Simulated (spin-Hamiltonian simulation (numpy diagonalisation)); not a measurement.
# Muon spin polarisation beside ¹⁹F nuclei

Without an applied field, a muon's spin precesses in the fields of nearby nuclear moments. The curve is computed for a muon at rest with two ¹⁹F nuclei on opposite sides at 1.21 and 1.61 Å, averaged over a powder.

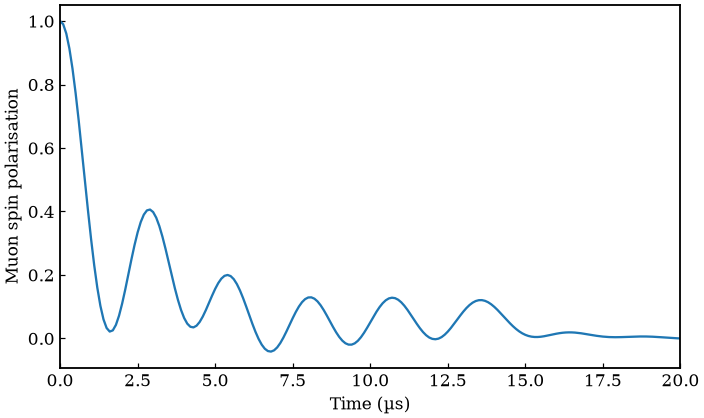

The polarisation first falls to 0.02 at 1.6 µs. Several frequencies overlap in the signal; the strongest parts are near 0.37 and 0.07 MHz. They scale with the dipolar frequency (μ₀/4π) h γ_μ γ_n / r³, 0.205 MHz for the nearest ¹⁹F nucleus, and so with 1/r³: with all distances 1 % longer the oscillation would be about 3 % slower. For this arrangement of nuclei a share of 0.25 doesn't oscillate. The whole curve is multiplied by a slow Gaussian damping (0.15 µs⁻¹) that stands for all other nuclei, so it tends to zero at long times.
